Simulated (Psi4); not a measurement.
Single-point calculation of P2H4

The run: single-point calculation of P2H4. Method and program: B3LYP/6-31G*, RKS (Psi4 1.11).

The geometry comes from this level: GFN2-xTB.

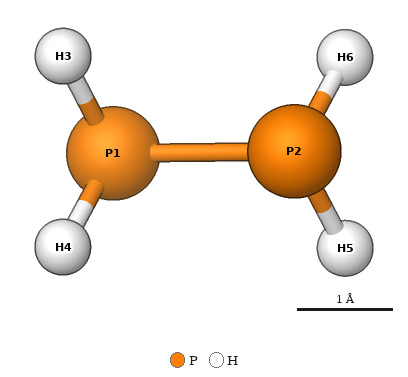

The structure (ball-and-stick view, seen at a tilt; atoms are numbered from 1 in the order of the input).

### Input file (calc.py)
```python
import psi4

psi4.set_memory('1600 MB')
psi4.set_num_threads(1)
psi4.set_output_file('output.dat', False)

with open('h4p2.xyz') as f:
    atoms = ''.join(f.readlines()[2:])
molecule = psi4.geometry('0 1\n' + atoms + 'symmetry c1')

psi4.set_options({
    'basis': '6-31G*',
    'reference': 'rks',
    'puream': False,
    'e_convergence': 1e-09,
    'd_convergence': 1e-08,
    'scf_type': 'pk',
    'dft_radial_points': 99,
    'dft_spherical_points': 590,
})

result, w = psi4.energy('b3lyp', return_wfn=True)
print(f'b3lyp energy: {result:.10f} Eh')
```

### File h4p2.xyz
```
6
H4P2
P     -0.283120    -0.174900    -1.025310
P      0.283570     0.173040     1.022920
H     -1.638040     0.064280    -0.786220
H     -0.441740    -1.549570    -0.845880
H      1.639250    -0.062150     0.789640
H      0.440080     1.549300     0.844850
```

Launch command:
```bash
python calc.py
```

### What the program printed
```
Psi4 1.11 release

   => Loading Basis Set <=

    Name: 6-31G*
    Role: ORBITAL
    Keyword: BASIS

         ---------------------------------------------------------
                                   SCF
                              RKS Reference
                        1 Threads,   1525 MiB Core
         ---------------------------------------------------------

  ==> Geometry <==

    Molecular point group: c1
    Full point group: C1

    Geometry (in Angstrom), charge = 0, multiplicity = 1:

       Center              X                  Y                   Z               Mass
    ------------   -----------------  -----------------  -----------------  -----------------
         P           -0.283324378781    -0.174055234373    -1.024224521586    30.973761998420
         P            0.283365621219     0.173884765627     1.024005478414    30.973761998420
         H           -1.638244378781     0.065124765627    -0.785134521586     1.007825032230
         H           -0.441944378781    -1.548725234373    -0.844794521586     1.007825032230
         H            1.639045621219    -0.061305234373     0.790725478414     1.007825032230
         H            0.439875621219     1.550144765627     0.845935478414     1.007825032230

  Running in c1 symmetry.

  Rotational constants: A =      2.23565  B =      0.20788  C =      0.20635 [cm^-1]
  Rotational constants: A =  67023.20662  B =   6232.11898  C =   6186.35603 [MHz]
  Nuclear repulsion =   91.209731348264143

  Charge       = 0
  Multiplicity = 1
  Electrons    = 34
  Nalpha       = 17
  Nbeta        = 17

  ==> Algorithm <==

  SCF Algorithm Type is PK.
  DIIS enabled.
  MOM disabled.
  Fractional occupation disabled.
  Guess Type is SAD.
  Energy threshold   = 1.00e-09
  Density threshold  = 1.00e-08
  Integral threshold = 1.00e-12

  ==> Primary Basis <==

  Basis Set: 6-31G*
    Blend: 6-31G*
    Number of shells: 24
    Number of basis functions: 46
    Number of Cartesian functions: 46
    Spherical Harmonics?: false
    Max angular momentum: 2

  ==> DFT Potential <==

   => LibXC <=

    Version 7.1.2

   => Composite Functional: B3LYP <=

    B3LYP Hyb-GGA Exchange-Correlation Functional

    Deriv               =              1
    GGA                 =           TRUE
    Meta                =          FALSE

    Exchange Hybrid     =           TRUE
    MP2 Hybrid          =          FALSE

   => Exchange Functionals <=

    0.0800   Slater exchange
    0.7200         Becke 88

   => Exact (HF) Exchange <=

    0.2000               HF

   => Correlation Functionals <=

    0.1900   Vosko, Wilk & Nusair (VWN5_RPA)
    0.8100   Lee, Yang & Parr

   => LibXC Density Thresholds  <==

    XC_HYB_GGA_XC_B3LYP:  1.00E-15

   => Molecular Quadrature <=

    Radial Scheme          =       TREUTLER
    Pruning Scheme         =           NONE
    Nuclear Scheme         =       TREUTLER

    Blocking Scheme        =         OCTREE
    BS radius alpha        =              1
    Pruning alpha          =              1
    Radial Points          =             99
    Spherical Points       =            590
    Total Points           =         332816
    Total Blocks           =           2468
    Max Points             =            256
    Max Functions          =             45
    Weights Tolerance      =       1.00E-15

  ==> Integral Setup <==

  Using in-core PK algorithm.
   Calculation information:
      Number of atoms:                   6
      Number of AO shells:              24
      Number of primitives:             70
      Number of atomic orbitals:        46
      Number of basis functions:        46

      Integral cutoff                 1.00e-12
      Number of threads:                 1

  Performing in-core PK
  Using 1169642 doubles for integral storage.
  We computed 44199 shell quartets total.
  Whereas there are 45150 unique shell quartets.

  ==> DiskJK: Disk-Based J/K Matrices <==

    J tasked:                  Yes
    K tasked:                  Yes
    wK tasked:                  No
    Memory [MiB]:              748
    Schwarz Cutoff:          1E-12

  Cached 100.0% of DFT collocation blocks in 0.386 [GiB].

  Minimum eigenvalue in the overlap matrix is 5.2307428653E-03.
  Reciprocal condition number of the overlap matrix is 9.4666973404E-04.
    Using symmetric orthogonalization.

  ==> Pre-Iterations <==

  SCF Guess: Superposition of Atomic Densities via on-the-fly atomic UHF (no occupation information).

   -------------------------
    Irrep   Nso     Nmo
   -------------------------
     A         46      46
   -------------------------
    Total      46      46
   -------------------------

  ==> Iterations <==

                        Total Energy        Delta E     RMS |[F,P]|

   @RKS iter SAD:  -684.87493948952181   -6.84875e+02   0.00000e+00
   @RKS iter   1:  -685.03020147508164   -1.55262e-01   6.27481e-03 ADIIS/DIIS
   @RKS iter   2:  -685.04985558029045   -1.96541e-02   5.25691e-03 ADIIS/DIIS
   @RKS iter   3:  -685.08987727558133   -4.00217e-02   4.41273e-04 ADIIS/DIIS
   @RKS iter   4:  -685.09017247730753   -2.95202e-04   4.62062e-05 DIIS
   @RKS iter   5:  -685.09017604889732   -3.57159e-06   6.37861e-06 DIIS
   @RKS iter   6:  -685.09017610964088   -6.07436e-08   9.41279e-07 DIIS
   @RKS iter   7:  -685.09017611097909   -1.33821e-09   2.42073e-07 DIIS
   @RKS iter   8:  -685.09017611104468   -6.55973e-11   1.30384e-07 DIIS
   @RKS iter   9:  -685.09017611107231   -2.76259e-11   3.98549e-09 DIIS
  Energy and wave function converged.

  ==> Post-Iterations <==

   Electrons on quadrature grid:
      Ntotal   =   34.0000000336 ; deviation = 3.360e-08

    Orbital Energies [Eh]
    ---------------------

    Doubly Occupied:

       1A    -77.079290     2A    -77.079224     3A     -6.556452
       4A     -6.556363     5A     -4.718025     6A     -4.718012
       7A     -4.717945     8A     -4.717681     9A     -4.713809
      10A     -4.713680    11A     -0.703788    12A     -0.593971
      13A     -0.424659    14A     -0.372720    15A     -0.352418
      16A     -0.329607    17A     -0.238499

    Virtual:

      18A      0.003057    19A      0.024900    20A      0.036624
      21A      0.053454    22A      0.120992    23A      0.235417
      24A      0.266908    25A      0.291048    26A      0.305404
      27A      0.326260    28A      0.354560    29A      0.483577
      30A      0.503519    31A      0.549552    32A      0.625722
      33A      0.637447    34A      0.645559    35A      0.657539
      36A      0.688689    37A      0.696050    38A      0.822138
      39A      0.838474    40A      0.892289    41A      1.023041
      42A      1.151006    43A      1.198730    44A      1.210144
      45A      3.347755    46A      3.466209

    Final Occupation by Irrep:
              A
    DOCC [    17 ]
    NA   [    17 ]
    NB   [    17 ]

  @RKS Final Energy:  -685.09017611107231

   => Energetics <=

    Nuclear Repulsion Energy =             91.2097313482641425
    One-Electron Energy =               -1127.8832811204470090
    Two-Electron Energy =                 390.2753299133516975
    DFT Exchange-Correlation Energy =     -38.6919562522409493
    Empirical Dispersion Energy =           0.0000000000000000
    VV10 Nonlocal Energy =                  0.0000000000000000
    Total Energy =                       -685.0901761110721964

Computation Completed

Properties will be evaluated at   0.000000,   0.000000,   0.000000 [a0]

Properties computed using the SCF density matrix

 Multipole Moments:

 ------------------------------------------------------------------------------------
     Multipole            Electronic (a.u.)      Nuclear  (a.u.)        Total (a.u.)
 ------------------------------------------------------------------------------------

 L = 1.  Multiply by 2.5417464519 to convert [e a0] to [Debye]
 Dipole X            :          0.0018905           -0.0012262            0.0006643
 Dipole Y            :         -0.0056840            0.0050683           -0.0006157
 Dipole Z            :         -0.0073943            0.0065125           -0.0008818
 Magnitude           :                                                    0.0012641

 ------------------------------------------------------------------------------------

	total time  =         11 seconds =       0.18 minutes
```

### Standard output
```
b3lyp energy: -685.0901761111 Eh
```

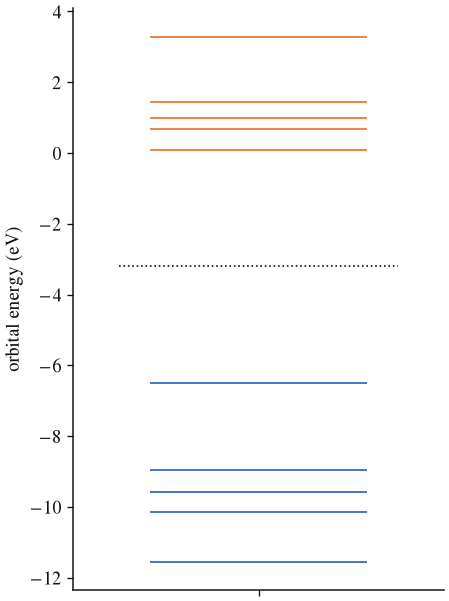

Orbital energies near the frontier; the dotted line parts filled from empty levels, and levels within 0.02 eV of each other stand side by side. Highest filled −6.49 eV, lowest empty 0.08 eV, 6.57 eV apart.

### Key numbers

```csv
quantity,value
outcome,converged
total energy,−685.090176 hartree
basis functions,46
HOMO,−6.49 eV
LUMO,0.08 eV
dipole moment,0.00 D
hardware,"1 thread of AMD EPYC (Zen 3), 16 GiB of memory available, shared host"
wall time,15 s
peak memory,0.63 GiB
```
